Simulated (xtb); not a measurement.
# C3H10AlAs (SMILES C[C@@H]1[CH2][AlH2-][As@H2+]1): GFN1-xTB

What is the energy change on altering one bond length of C3H10AlAs at GFN1-xTB? 

The calculation is run with xtb 6.7.1.

13 further runs of the same task are left out: 13 set aside as unsound or not needed.

**1. The molecule**

C3H10AlAs has 15 atoms, charge 0, and is taken as a singlet. SMILES: `C[C@@H]1[CH2][AlH2-][As@H2+]1`. The shape comes from GFN2-xTB, which is rough for such elements, and wasn't checked as a minimum.

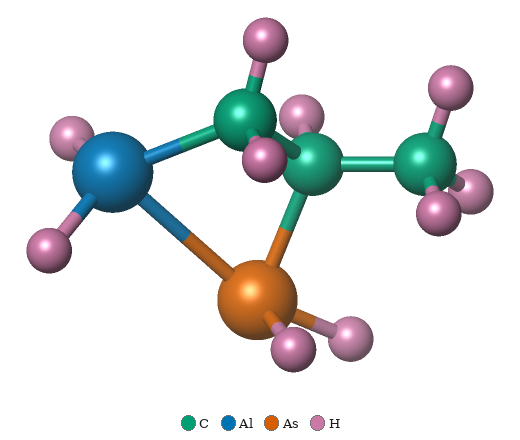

Viewed from a chosen angle; carbon teal, aluminium blue, arsenic orange, hydrogen pink.

**2. Energy and forces at GFN1-xTB**

Contents of input.xyz:

```xyz
15

C     -1.27075     0.31860     1.29228
C     -0.45088    -0.30642     0.16925
C      1.02150    -0.57045     0.57530
Al     1.74177    -0.84592    -1.26441
As    -0.41222     0.76408    -1.50159
H     -1.24126    -0.30499     2.18652
H     -2.31390     0.43927     0.99279
H     -0.87183     1.30222     1.54836
H     -0.90694    -1.27249    -0.10258
H      1.43244     0.36956     0.98970
H      1.04480    -1.29223     1.40312
H      1.21005    -2.00631    -2.15691
H      2.80223     0.11912    -1.87347
H     -1.84082     1.26071    -1.42720
H      0.05581     2.02523    -0.83115
```

On the command line:

```sh
$ xtb input.xyz --gfn 1 --grad -c 0 -u 0 --json -P 1 | tee run.log
```

What it wrote:

```text
* xtb version 6.7.1
[...]
          :  # basis functions                  52          :
[...]
          :  # electrons                        30          :
[...]
          :  Hamiltonian                  GFN1-xTB          :
[...]
          :  net charge                          0          :
          :  unpaired electrons                  0          :
[...]
   *** convergence criteria satisfied after 11 iterations ***
[...]
         ::                     SUMMARY                     ::
         :::::::::::::::::::::::::::::::::::::::::::::::::::::
         :: total energy             -15.360639671853 Eh    ::
         :: gradient norm              0.015809127481 Eh/a0 ::
         :: HOMO-LUMO gap              4.698867695232 eV    ::
         ::.................................................::
         :: SCC energy               -15.502900529619 Eh    ::
         :: -> electrostatic           0.011587912990 Eh    ::
         :: repulsion energy           0.148609177870 Eh    ::
         :: dispersion energy         -0.006348320103 Eh    ::
         :: halogen bond corr.         0.000000000000 Eh    ::
         :: add. restraining           0.000000000000 Eh    ::
         :: total charge              -0.000000000000 e     ::
         :::::::::::::::::::::::::::::::::::::::::::::::::::::
[...]
        15        2.0000           -0.3992847             -10.8651 (HOMO)
        16                         -0.2266045              -6.1662 (LUMO)
[...]
     #   Z sym  total        # sym  WBO       # sym  WBO       # sym  WBO
 ---------------------------------------------------------------------------
     1   6 C    3.997 --     2 C    1.015     8 H    0.985     7 H    0.984
                             6 H    0.977
     2   6 C    3.987 --     1 C    1.015     3 C    0.989     5 As   0.961
                             9 H    0.960
     3   6 C    3.908 --     2 C    0.989    11 H    0.950    10 H    0.942
                             4 Al   0.878
     4  13 Al   3.069 --     3 C    0.878    12 H    0.848    13 H    0.843
                             5 As   0.270
     5  33 As   3.149 --     2 C    0.961    15 H    0.955    14 H    0.944
                             4 Al   0.270
     6   1 H    1.008 --     1 C    0.977
     7   1 H    1.006 --     1 C    0.984
     8   1 H    1.008 --     1 C    0.985
[...]
          | TOTAL ENERGY              -15.360639671853 Eh   |
          | GRADIENT NORM               0.015809127481 Eh/α |
          | HOMO-LUMO GAP               4.698867695232 eV   |
           -------------------------------------------------
[...]
```

Standard error:

```text
normal termination of xtb
```

Run time: 0.059 s. Hardware: 1 thread of Intel Xeon Platinum 8259CL at 2.50GHz (Skylake/Cascade Lake), shared host.

**3. The distorted shape, same level**

Contents of geom.xyz:

```xyz
15

C     -2.254620     1.068644     2.639952
C     -0.450880    -0.306420     0.169250
C      1.021500    -0.570450     0.575300
Al     1.741770    -0.845920    -1.264410
As    -0.412220     0.764080    -1.501590
H     -2.225130     0.445054     3.534192
H     -3.297770     1.189314     2.340462
H     -1.855700     2.052264     2.896032
H     -0.906940    -1.272490    -0.102580
H      1.432440     0.369560     0.989700
H      1.044800    -1.292230     1.403120
H      1.210050    -2.006310    -2.156910
H      2.802230     0.119120    -1.873470
H     -1.840820     1.260710    -1.427200
H      0.055810     2.025230    -0.831150
```

On the command line:

```sh
$ xtb geom.xyz --grad --gfn 1 -c 0 | tee run.log
```

What it wrote:

```text
* xtb version 6.7.1
[...]
          :  # basis functions                  52          :
[...]
          :  # electrons                        30          :
[...]
          :  Hamiltonian                  GFN1-xTB          :
[...]
          :  net charge                          0          :
          :  unpaired electrons                  0          :
[...]
   *** convergence criteria satisfied after 20 iterations ***
[...]
         ::                     SUMMARY                     ::
         :::::::::::::::::::::::::::::::::::::::::::::::::::::
         :: total energy             -15.188363464772 Eh    ::
         :: gradient norm              0.079381094314 Eh/a0 ::
         :: HOMO-LUMO gap              0.351950917787 eV    ::
         ::.................................................::
         :: SCC energy               -15.318556288883 Eh    ::
         :: -> electrostatic           0.010747746106 Eh    ::
         :: repulsion energy           0.135693648456 Eh    ::
         :: dispersion energy         -0.005500824345 Eh    ::
         :: halogen bond corr.         0.000000000000 Eh    ::
         :: add. restraining           0.000000000000 Eh    ::
         :: total charge               0.000000000000 e     ::
         :::::::::::::::::::::::::::::::::::::::::::::::::::::
[...]
        15        1.9978           -0.3643736              -9.9151 (HOMO)
        16        0.0022           -0.3514397              -9.5632 (LUMO)
[...]
     #   Z sym  total        # sym  WBO       # sym  WBO       # sym  WBO
 ---------------------------------------------------------------------------
     1   6 C    3.834 --     7 H    0.997     8 H    0.996     6 H    0.996
                             2 C    0.535     5 As   0.152     3 C    0.122
     2   6 C    3.863 --     3 C    1.121     5 As   1.068     9 H    0.961
                             1 C    0.535     4 Al   0.115
     3   6 C    3.957 --     2 C    1.121    11 H    0.944    10 H    0.933
                             4 Al   0.742     1 C    0.122
     4  13 Al   3.002 --    12 H    0.857    13 H    0.844     3 C    0.742
                             5 As   0.281     2 C    0.115
     5  33 As   3.380 --     2 C    1.068    15 H    0.943    14 H    0.936
                             4 Al   0.281     1 C    0.152
     6   1 H    1.008 --     1 C    0.996
     7   1 H    1.010 --     1 C    0.997
     8   1 H    1.010 --     1 C    0.996
[...]
          | TOTAL ENERGY              -15.188363464772 Eh   |
          | GRADIENT NORM               0.079381094314 Eh/α |
          | HOMO-LUMO GAP               0.351950917787 eV   |
           -------------------------------------------------
[...]
```

Standard error:

```text
normal termination of xtb
```

It took 0.058 s on 1 thread of Intel Xeon Platinum 8259CL at 2.50GHz (Skylake/Cascade Lake), shared host.

**4. Outcome**

At GFN1-xTB:

| quantity | value |
| --- | --- |
| first shape: total energy | -15.36064 Eh |
| first shape: dipole moment | 2.54 D |
| first shape: HOMO energy | -10.87 eV |
| first shape: LUMO energy | -6.17 eV |
| first shape: HOMO–LUMO gap | 4.70 eV |
| first shape: dispersion energy | -16.67 kJ/mol |
| first shape: largest force on an atom | 0.537 eV/Å |
| distorted shape: total energy | -15.18836 Eh |
| distorted shape: dipole moment | 1.58 D |
| distorted shape: HOMO energy | -9.92 eV |
| distorted shape: LUMO energy | -9.56 eV |
| distorted shape: HOMO–LUMO gap | 0.35 eV |
| distorted shape: dispersion energy | -14.44 kJ/mol |
| distorted shape: largest force on an atom | 2.427 eV/Å |
| energy change with the C1–C2 bond stretched from 1.524 to 3.354 Å | 4.688 eV |

**Reading.** With the C1–C2 bond stretched from 1.524 to 3.354 Å the energy rises by 4.69 eV (108 kcal/mol). The first shape isn't relaxed at this level, so the change isn't measured from a minimum. The largest force (first shape) is 0.54 eV/Å: the shape isn't a stationary point for this species at this level. Mulliken charges (distorted shape) run from -0.16 on C1 to +0.32 on Al4.
